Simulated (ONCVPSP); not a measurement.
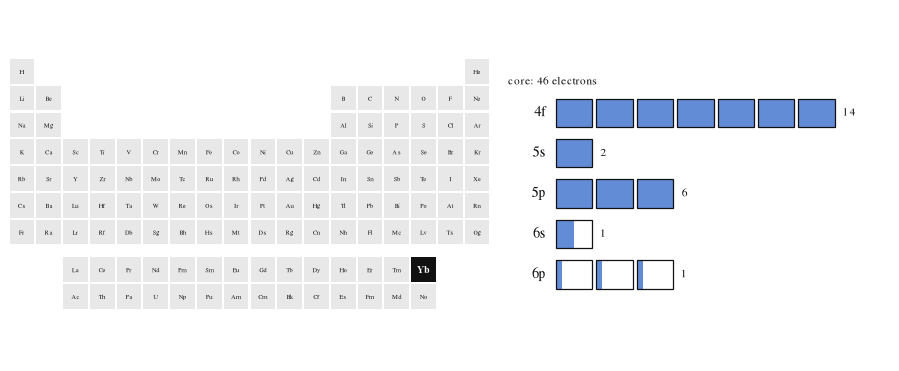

**Figure 1.** Left, the place of ytterbium in the periodic table; right, the valence shells of the reference configuration: a box for each of the 2l + 1 orbitals, shaded by the share of the shell that is filled, with the electron count at the right.

**Yb: pseudopotential generation**

Ytterbium (Yb, Z = 70), core [Kr] 4d10, reference valence 4f14 5s2 5p6 6s1 6p1, valence charge 24. Level asked for: ONCV potential, PBE, fully relativistic, made with ONCVPSP 4.0.1.

## Input file
```
# ATOM AND REFERENCE CONFIGURATION
# atsym  z   nc   nv     iexc    psfile
  Yb 70.00    9    5        4      upf
#
#   n    l    f
    1    0    2.00
    2    0    2.00
    2    1    6.00
    3    0    2.00
    3    1    6.00
    3    2   10.00
    4    0    2.00
    4    1    6.00
    4    2   10.00
    4    3   14.00
    5    0    2.00
    5    1    6.00
    6    0    1.00
    6    1    1.00
#
# PSEUDOPOTENTIAL AND OPTIMIZATION
# lmax
    3
#
#   l,   rc,      ep,       ncon, nbas, qcut
    0    2.25    0.00    5    8    4.80
    1    2.70    0.00    5    8    5.70
    2    2.50    0.34    4    8    3.40
    3    0.70    0.00    5    9   27.50
#
# LOCAL POTENTIAL
# lloc, lpopt,  rc(5),   dvloc0
    3    5    0.70    0.00
#
# VANDERBILT-KLEINMAN-BYLANDER PROJECTORs
# l, nproj, debl
    0    3    1.40
    1    2    0.60
    2    2    3.70
    3    0    2.60
#
# MODEL CORE CHARGE
# icmod, fcfact, rcfact
    0    0.00    0.00
#
# LOG DERIVATIVE ANALYSIS
# epsh1, epsh2, depsh
   -4.00    5.00    0.02
#
# OUTPUT GRID
# rlmax, drl
    6.00    0.01
#
# TEST CONFIGURATIONS
# ncnf
    4
# nvcnf
#   n    l    f
    5
    4    3   14.00
    5    0    2.00
    5    1    6.00
    6    0    2.00
    6    1    0.00
#
    5
    4    3   14.00
    5    0    2.00
    5    1    6.00
    6    0    1.00
    6    1    0.00
#
    5
    4    3   14.00
    5    0    2.00
    5    1    6.00
    6    0    0.00
    6    1    0.00
#
    5
    4    3   14.00
    5    0    2.00
    5    1    5.00
    6    0    2.00
    6    1    0.00
#
```

Launched with:
```bash
oncvpspr.x < Yb.dat > Yb.out
```

## Log (extracts)
```
ONCVPSP  (Optimized Norm-Conservinng Vanderbilt PSeudopotential)
relativistic version 4.0.1

#   n    l    f        energy (Ha)
    1    0    2.00    -2.2479671D+03
    2    0    2.00    -3.8067171D+02
    2    1    6.00    -3.2457083D+02    -3.6305192D+02
    3    0    2.00    -8.5842963D+01
    3    1    6.00    -6.9909590D+01    -7.8077578D+01
    3    2   10.00    -5.4928595D+01    -5.6712917D+01
    4    0    2.00    -1.6933882D+01
    4    1    6.00    -1.1944581D+01    -1.3793130D+01
    4    2   10.00    -6.4483796D+00    -6.7848319D+00
    4    3   14.00    -1.4692457D-01    -1.9531786D-01
    5    0    2.00    -2.0741069D+00
    5    1    6.00    -1.0035818D+00    -1.2275074D+00
    6    0    1.00    -1.7688794D-01
    6    1    1.00    -6.2719707D-02    -7.3315574D-02

Reference configufation results
  iterations    52
  all-electron total energy (Ha)   -1.40758541D+04

Begin loop to  construct optimized pseudo wave functions
and semi-local pseudopoentials for all angular momenta

   Wellstate for l =  0  n =  7 kap= -1
     eigenvalue =   1.2231
     asymptotic potential =   1.7231
     half-point radius =  3.8071

Calculating optimized projector #   1

 for l=   0

    Fraction of norm inside rc  0.982112
    Optimizing pswf for qcut=   4.80 a_B^-1,  ecut=  11.54 Ha
    Residual kinetic energy error=  2.12D-04 Ha

    Energy error per electron        Cutoff
         Ha          eV             Ha
         0.01000     0.27211        3.86
         0.00100     0.02721        9.24
         0.00010     0.00272       18.44
         0.00001     0.00027       32.90

Calculating optimized projector #   2

 for l=   0

    Fraction of norm inside rc  0.094855
    Optimizing pswf for qcut=   4.80 a_B^-1,  ecut=  11.54 Ha
    Residual kinetic energy error=  1.69D-04 Ha

    Energy error per electron        Cutoff
         Ha          eV             Ha
         0.01000     0.27211        2.93
         0.00100     0.02721        8.55
         0.00010     0.00272       12.92
         0.00001     0.00027       36.14

Calculating optimized projector #   3

 for l=   0

    Fraction of norm inside rc  0.217325
    Optimizing pswf for qcut=   4.80 a_B^-1,  ecut=  11.54 Ha
    Residual kinetic energy error=  1.42D-03 Ha

    Energy error per electron        Cutoff
         Ha          eV             Ha
         0.01000     0.27211        7.41
         0.00100     0.02721       12.10
         0.00010     0.00272       23.11
         0.00001     0.00027       40.92

Calculating optimized projector #   1

 for l=   1

    Fraction of norm inside rc  0.969952
    Optimizing pswf for qcut=   5.70 a_B^-1,  ecut=  16.27 Ha
    Residual kinetic energy error=  3.28D-08 Ha

    Energy error per electron        Cutoff
         Ha          eV             Ha
         0.01000     0.27211        6.61
         0.00100     0.02721        8.76
         0.00010     0.00272       10.66
         0.00001     0.00027       12.21

Calculating optimized projector #   2

 for l=   1

    Fraction of norm inside rc  0.043166
    Optimizing pswf for qcut=   5.70 a_B^-1,  ecut=  16.27 Ha
    Residual kinetic energy error=  6.78D-08 Ha

    Energy error per electron        Cutoff
         Ha          eV             Ha
         0.01000     0.27211        3.88
         0.00100     0.02721        6.25
         0.00010     0.00272        8.24
         0.00001     0.00027        9.99

Calculating optimized projector #   1

 for l=   1

    Fraction of norm inside rc  0.984127
    Optimizing pswf for qcut=   5.70 a_B^-1,  ecut=  16.27 Ha
    Residual kinetic energy error=  1.04D-07 Ha

    Energy error per electron        Cutoff
         Ha          eV             Ha
         0.01000     0.27211        7.80
         0.00100     0.02721       10.24
         0.00010     0.00272       12.17
         0.00001     0.00027       13.66

Calculating optimized projector #   2

 for l=   1

    Fraction of norm inside rc  0.062100
    Optimizing pswf for qcut=   5.70 a_B^-1,  ecut=  16.27 Ha
    Residual kinetic energy error=  3.22D-08 Ha

    Energy error per electron        Cutoff
         Ha          eV             Ha
         0.01000     0.27211        4.74
         0.00100     0.02721        7.45
         0.00010     0.00272        9.88
         0.00001     0.00027       11.93

WARNING wellstate: moderately localized bound state found for n= 5 l=  2
WARNING scattering state with energy  0.05000000
WARNING will be used for the first projector

   Wellstate for l =  2  n =  6 kap= -3
     eigenvalue =   0.0500
     asymptotic potential =   0.5500
     half-point radius = 21.8300

   Wellstate for l =  2  n =  8 kap= -3
     eigenvalue =   3.7500
     asymptotic potential =   4.2500
     half-point radius =  4.1276

Calculating optimized projector #   1

 for l=   2

    Fraction of norm inside rc  0.095566
    Optimizing pswf for qcut=   3.40 a_B^-1,  ecut=   5.78 Ha
    Residual kinetic energy error=  1.85D-03 Ha

    Energy error per electron        Cutoff
         Ha          eV             Ha
         0.01000     0.27211        4.08
         0.00100     0.02721        6.84
         0.00010     0.00272       31.72
         0.00001     0.00027       38.33

Calculating optimized projector #   2

 for l=   2

    Fraction of norm inside rc  0.189655
    Optimizing pswf for qcut=   3.40 a_B^-1,  ecut=   5.78 Ha
    Residual kinetic energy error=  5.05D-01 Ha

    Energy error per electron        Cutoff
         Ha          eV             Ha
         0.01000     0.27211        9.80
         0.00100     0.02721       38.99
         0.00010     0.00272       48.40
         0.00001     0.00027       54.76

   Wellstate for l =  2  n =  5 kap=  2
     eigenvalue =   0.3400

   Wellstate for l =  2  n =  8 kap=  2
     eigenvalue =   3.6319

Calculating optimized projector #   1

 for l=   2

    Fraction of norm inside rc  0.423283
    Optimizing pswf for qcut=   3.40 a_B^-1,  ecut=   5.78 Ha
    Residual kinetic energy error=  7.58D-03 Ha

    Energy error per electron        Cutoff
         Ha          eV             Ha
         0.01000     0.27211        5.50
         0.00100     0.02721       19.77
         0.00010     0.00272       36.49
         0.00001     0.00027       44.16

Calculating optimized projector #   2

 for l=   2

    Fraction of norm inside rc  0.192021
    Optimizing pswf for qcut=   3.40 a_B^-1,  ecut=   5.78 Ha
    Residual kinetic energy error=  5.46D-01 Ha

    Energy error per electron        Cutoff
         Ha          eV             Ha
         0.01000     0.27211       10.06
         0.00100     0.02721       40.96
         0.00010     0.00272       48.97
         0.00001     0.00027       58.24

Calculating optimized projector #   1

 for l=   3

    Fraction of norm inside rc  0.538210
    Optimizing pswf for qcut=  27.51 a_B^-1,  ecut= 378.49 Ha
    Residual kinetic energy error=  1.60D-04 Ha

    Energy error per electron        Cutoff
         Ha          eV             Ha
         0.01000     0.27211      252.67
         0.00100     0.02721      295.27
         0.00010     0.00272     1015.20

Calculating optimized projector #   1

 for l=   3

    Fraction of norm inside rc  0.553913
    Optimizing pswf for qcut=  27.51 a_B^-1,  ecut= 378.49 Ha
    Residual kinetic energy error=  7.33D-05 Ha

    Energy error per electron        Cutoff
         Ha          eV             Ha
         0.01000     0.27211      255.59
         0.00100     0.02721      298.58
         0.00010     0.00272      345.70

Construct Vanderbilt / Kleinmman-Bylander projectors

B matrix Hermiticity error, ll=  0  kap= -1
   1   2    1.7455D-04
   1   3   -4.4743D-04
   2   3    6.6717D-05

  Orthonormal projector coefficients  6.5595E+01  5.6041E+00  1.0178E+00

B matrix Hermiticity error, ll=  1  kap= -2
   1   2    4.4118D-05

  Orthonormal projector coefficients  2.5570E+01  5.3981E-01

B matrix Hermiticity error, ll=  1  kap=  1
   1   2    6.2657D-05

  Orthonormal projector coefficients  2.8842E+01  7.4308E-01

B matrix Hermiticity error, ll=  2  kap= -3
   1   2   -6.6805D-05

  Orthonormal projector coefficients  9.7858E+00 -2.9153E+00

B matrix Hermiticity error, ll=  2  kap=  2
   1   2    1.3007D-04

  Orthonormal projector coefficients  1.0126E+01 -2.7900E+00
oncvpsp_r: lschvkbb convergence ERROR, n= 4  l= 3
```

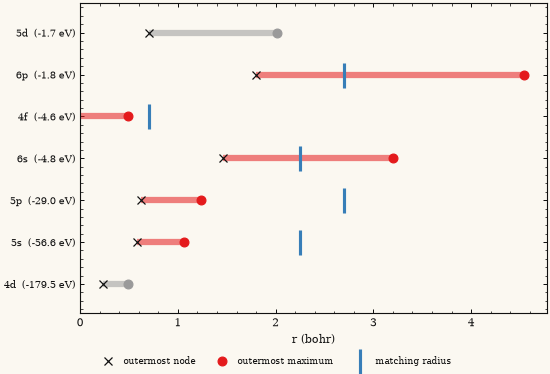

**Figure 2.** Outer shells of the all-electron reference atom: each bar runs from the outermost node (or the nucleus) to the outermost maximum of u(r); the tick is the radius chosen for the pseudo-wave. Shells without a tick have no pseudo-wave of their own. Levels, nodes and maxima are from ld1.x, scalar-relativistic.

- Radii against the shells: 5s: 2.25 bohr, outside the maximum; 5p: 2.70 bohr, outside the maximum; 6s: 2.25 bohr, between node and maximum; 4f: 0.70 bohr, outside the maximum; 6p: 2.70 bohr, between node and maximum.

## Outcome

- outcome: ended with an error
- hardware: 1 CPU thread, shared host
- wall time: 2.6 s

## What went wrong

The generator stopped with the message “oncvpsp_r: lschvkbb convergence ERROR, n= 4 l= 3”. In words: the bound-state solver with the separable projectors failed. It was at work on the f channel when it stopped.
